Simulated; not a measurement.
# Band structure of H-GeGe-H chair monolayer

H-GeGe-H chair monolayer; a = 4.042 Å in the plane. The plot shows bands taken from a PBE calculation with spin–orbit coupling by the program (a plane-wave cutoff of 420 eV and 12 × 12 × 1 k-points). Zero is the top of the valence band.

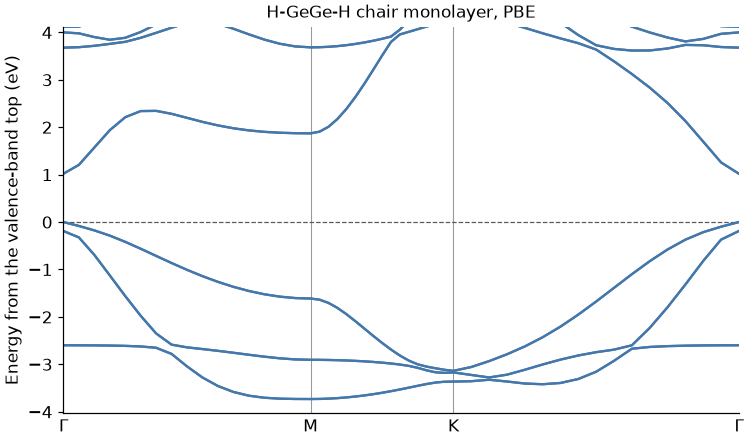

Both band edges lie at Γ on this path. The gap is 1.02 eV and direct on this path, to within 0.01 eV. The uppermost set of filled bands, three in number, spans 3.7 eV on these lines. Gaps from PBE tend to fall short of measured ones, often by a third or more.

```
point  highest filled (eV)  lowest empty (eV)  difference (eV)
    Γ                 0.00               1.02             1.02
    M                −1.61               1.87             3.48
    K                −3.14               4.23             7.37
```

Some of these levels lie outside the frame of the plot.

The run (SCF and bands, PBE, spin-orbit, GeH, 4 atoms, k-mesh 12×12×1, cutoff 420 eV) took 48 s on 2 threads of AMD EPYC 7B13 (Zen 3), shared host.
